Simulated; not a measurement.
SiNH5O and related structures: several calculations on one system

Part 1: Relaxation

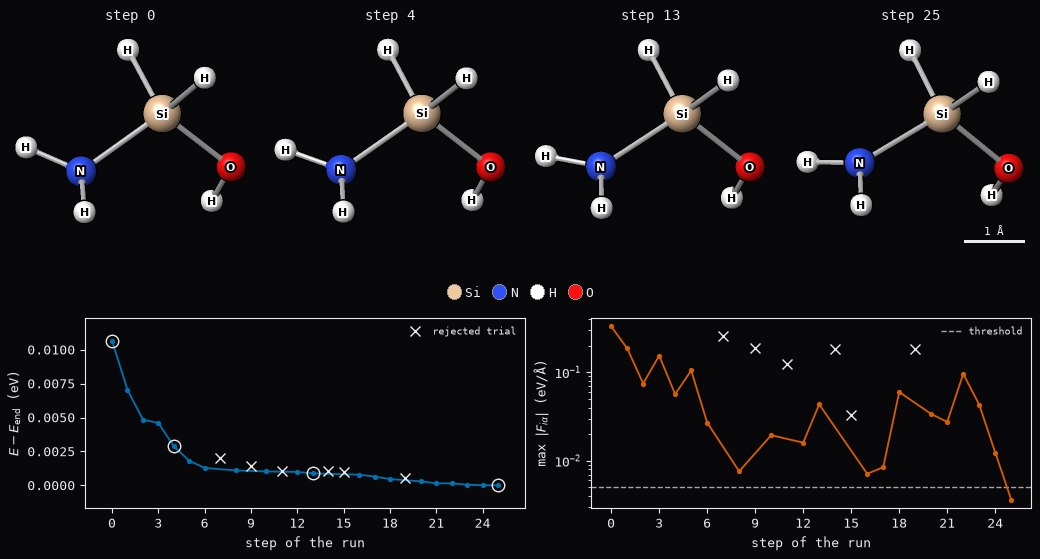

Frames of a relaxation of SiNH5O, marked on the history of the run. Style: ball-and-stick. Shown at a tilt.

Theory: RKS PBE0-D4/def2-TZVP. Set-up: force threshold 0.005 eV/Å; at most 200 steps.

**Describe the path.**

The energy falls by 0.011 eV in 19 accepted moves (25 points after the start). The largest force component goes from 0.33 to 0.0036 eV/Å. The line search rejected the trial steps at points 7, 9, 11, 14, 15, 19 of the run, counted from 0. An H atom moves most after the best rigid fit: 0.36 Å. Largest moves by element: H 0.36 Å, N 0.23 Å, O 0.05 Å, Si 0.03 Å. Some distances before and after: N–Si 1.721 → 1.705 Å, O–Si 1.638 → 1.649 Å, H–O 0.966 → 0.958 Å, H–Si 1.485 → 1.479 Å. Bond angles that change, for instance: N–Si–O 111.1° → 116.3°, N–Si–H 114.9° → 110.4°, Si–N–H 119.0° → 122.3°. The run took 22 s on 4 threads of Arm Neoverse V2, with other jobs on the host. From step 0 to 4: an H atom moves most (0.07 Å), energy −0.008 eV. From step 4 to 13: an H atom moves most (0.17 Å), energy −0.002 eV. From step 13 to 25: an H atom moves most (0.12 Å), energy −0.001 eV.

```
step  E − E(0), eV  largest force component, eV/Å      note
   0        0.0000                         0.3313          
   1       -0.0036                         0.1874          
   2       -0.0058                         0.0749          
   3       -0.0061                         0.1547          
   4       -0.0078                         0.0568          
   5       -0.0088                         0.1053          
   6       -0.0094                         0.0271          
   7       -0.0086                         0.2549  rejected
   8       -0.0095                         0.0076          
   9       -0.0093                         0.1900  rejected
  10       -0.0096                         0.0195          
  11       -0.0096                         0.1232  rejected
  12       -0.0097                         0.0161          
  13       -0.0098                         0.0435          
  14       -0.0096                         0.1845  rejected
  15       -0.0097                         0.0331  rejected
  16       -0.0099                         0.0071          
  17       -0.0100                         0.0085          
  18       -0.0102                         0.0600          
  19       -0.0101                         0.1852  rejected
  20       -0.0104                         0.0339          
  21       -0.0105                         0.0276          
  22       -0.0105                         0.0964          
  23       -0.0106                         0.0432          
  24       -0.0106                         0.0124          
  25       -0.0107                         0.0036
```

Part 2: Relaxation

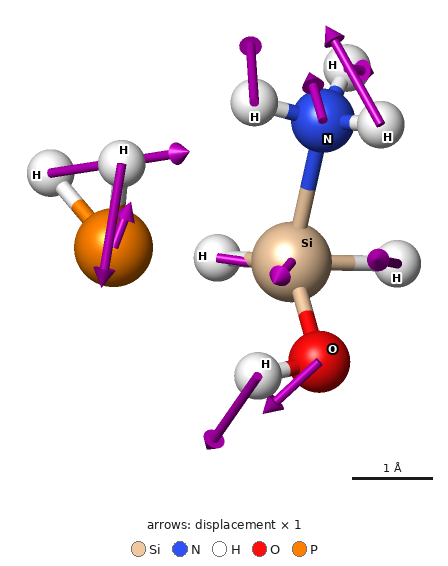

A relaxation of SiPNH₈O (started from a transition state, displaced along its imaginary mode). The starting structure is drawn; purple arrows show the displacements, at their true length. The two geometries are superimposed by the best rigid fit.

Style: ball-and-stick. Shown at a tilt.

All numbers below come from an electronic-structure code, RKS PBE0-D4/def2-TZVP.

Input file:
```yaml
crystal:
  periodic: [false, false, false]
  atoms:
    - {symbol: Si, position_ang: [-0.686637, 0.405944, 0.683009]}
    - {symbol: N, position_ang: [-0.161846, -1.390703, 0.172990]}
    - {symbol: H, position_ang: [-1.502734, -0.171183, 1.824406]}
    - {symbol: H, position_ang: [-1.769670, 0.913058, -0.200834]}
    - {symbol: O, position_ang: [0.356690, 1.245186, 1.649952]}
    - {symbol: H, position_ang: [0.317065, -1.198575, -0.676940]}
    - {symbol: P, position_ang: [0.927732, 1.230957, -1.299529]}
    - {symbol: H, position_ang: [-0.935654, -2.057750, 0.077661]}
    - {symbol: H, position_ang: [0.500091, -1.762195, 0.858736]}
    - {symbol: H, position_ang: [0.977051, 1.733387, 1.089491]}
    - {symbol: H, position_ang: [0.086391, 0.873955, -2.487975]}
    - {symbol: H, position_ang: [1.891622, 0.177920, -1.691067]}
basis:
  gaussian: {orbitals: def2-TZVP}
hamiltonian: {xc: pbe0, dispersion: d4}
relax: {f_tol: 0.005, max_steps: 200}
```

Command:
```bash
dft run in.yaml --threads 4 --pin off --events-out ev --progress --plain --max-ram 9574MiB
```

Q: What did the optimiser do to the structure, and how much energy did it gain?

A: After 53 accepted moves (56 points after the start) the energy has fallen by 1.144 eV. Largest force component: 1.3 eV/Å at the start, 0.0032 eV/Å at the end. The line search rejected the trial steps at points 15, 20, 37 of the run, counted from 0. The largest move after the best rigid fit is that of H11, 2.59 Å. Largest moves by element: H 2.59 Å, O 1.00 Å, N 0.84 Å, Si 0.66 Å, P 0.62 Å. Among the contacts that change: Si1–N2 1.940 → 2.752 Å, Si1–P7 2.687 → 2.268 Å, P7–H11 1.499 → 1.419 Å, P7–H12 1.480 → 1.421 Å. Bonds break, among them: Si1–N2 (1.94 → 2.75 Å). Among the angles between lasting bonds that change: H4–Si1–O5 129.4° → 107.0°, H3–Si1–H4 100.7° → 113.0°, Si1–O5–H10 108.8° → 117.2°.

Part 3: Reaction

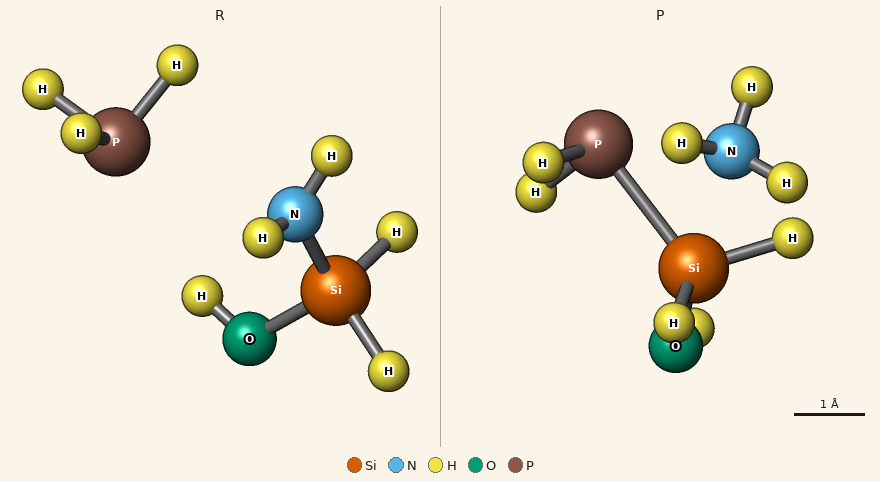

Reactant (R) and product (P) of one elementary step of SiPNH$_{8}$O. A ball-and-stick model, seen from a free direction.

Stationary points at PBE0-D4/def2-TZVP, single-point energies with CCSD(T)/CBS, r2SCAN-D4, BLYP-D4 (def2-TZVPP where no basis is named). The energies are electronic, without zero-point or thermal terms, and both ends are the minima reached downhill from the saddle, with any fragments still in contact. CCSD(T)/CBS stands for a frozen-core estimate: MP2 correlation extrapolated from def2-TZVPP and def2-QZVPP, CCSD(T) minus MP2 from the smaller set.

> Predict the saddle point between them and the barrier.

Counted by bonded pieces, R holds PH₃ + SiH₅NO and P holds NH₃ + SiPH₅O. From R over the saddle to P, bonds form: P–Si (3.91 → 2.97 → 2.27 Å), H–N (3.37 → 1.08 → 1.01 Å). Bonds break: N–Si (1.72 → 1.88 → 2.75 Å), H–P (1.42 → 2.19 → 3.17 Å). The saddle has one imaginary mode, 283i cm⁻¹. With CCSD(T)/CBS the barrier is 39.8 kcal/mol from R and 28.9 kcal/mol from P, and P lies 10.9 kcal/mol above R.

```tsv
level	barrier from R (kcal/mol)	barrier from P (kcal/mol)	P less R (kcal/mol)
CCSD(T)/CBS	39.8	28.9	10.9
r2SCAN-D4	36.2	26.4	9.8
BLYP-D4	37.5	26.7	10.8
```

Against CCSD(T)/CBS, BLYP-D4 comes closest on the barrier from R (−2.3 kcal/mol) and r2SCAN-D4 misses most (−3.7 kcal/mol).

The saddle point in the same view, with dashed sticks for the bonds that form or break:

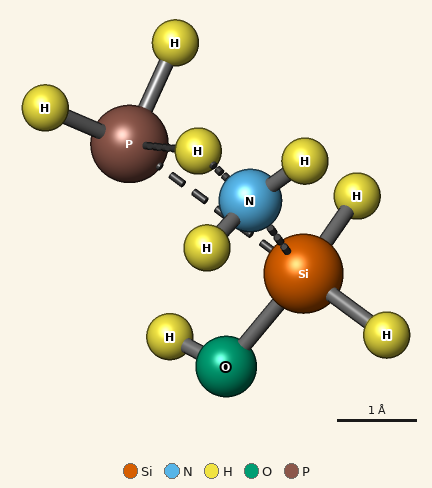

Limits of the set-up: the start holds two separate molecules, 2.5 Å apart at their closest, whose relative position is a soft coordinate.
